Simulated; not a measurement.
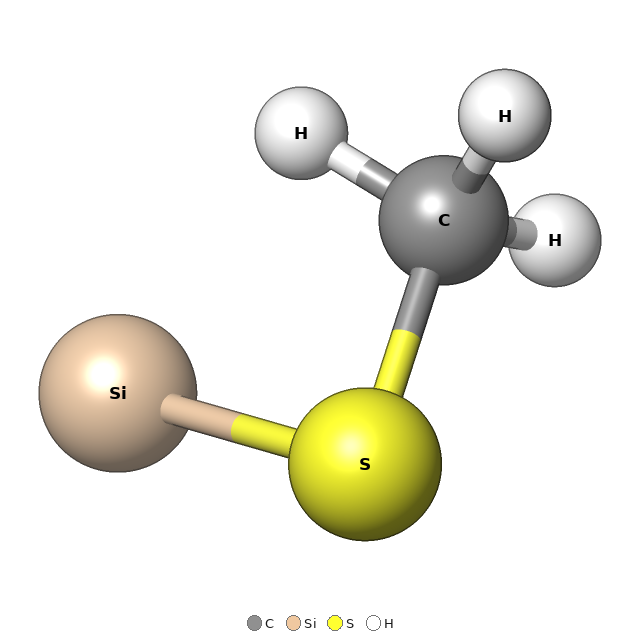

State: charge −1, singlet. The computed structure is the end point of a PBE0-D4/def2-TZVPD optimisation. No frequency run is at hand to confirm it as a minimum. Properties computed with RHF-CCSD(T), frozen core/def2-TZVPPD.

Predict the main results.

The species is CH3SSi(-).
- T1 diagnostic: 0.018

Run time: the CCSD(T)/def2-TZVPPD run behind this (6 atoms in its input) needed 41 s (wall time) on 2 threads of Intel Xeon Platinum 8259CL. The host was shared with other jobs. The program was a development build.
